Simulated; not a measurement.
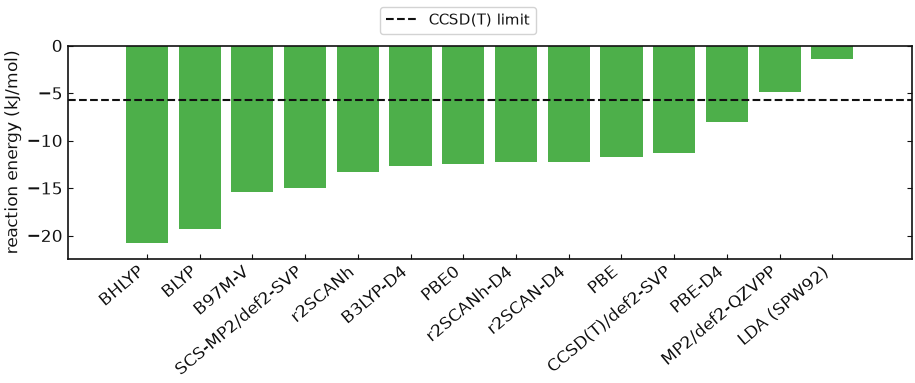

Electronic reaction energy of C₃H₁₀GaN (CC[N](C)[GaH2]) + C₂H₆O (CCO) → C₂H₇GaO (CC[O][GaH2]) + C₃H₉N (CCNC) (SMILES in brackets) at several levels (functionals in def2-TZVPP unless a basis is named), isolated molecules at PBE0-D4 triple-zeta geometries, minima by their frequencies, no zero-point or thermal terms. The line is frozen-core CCSD(T) at the basis limit (MP2 extrapolated from triple and quadruple zeta, plus CCSD(T) less MP2 in a smaller set). No dispersion term is added to BHLYP, BLYP, r2SCANh, PBE0 and PBE. The distance of SCS-MP2/def2-SVP, CCSD(T)/def2-SVP and MP2/def2-QZVPP to the limit includes basis error.

Question: What range do the values span, the line included?

Answer: From −20.8 kJ/mol (BHLYP) to −1.4 kJ/mol (LDA (SPW92)).

Question: Which level comes closest to the line (CCSD(T) limit), and which misses most?

Answer: Closest MP2/def2-QZVPP (−4.9 kJ/mol), against −5.7 kJ/mol; farthest BHLYP (−20.8 kJ/mol).

Known limits of this run: no scalar relativity up to krypton; outer-core shells are correlated without core-valence functions, which makes the correlated values less sure; one conformer of each flexible molecule.
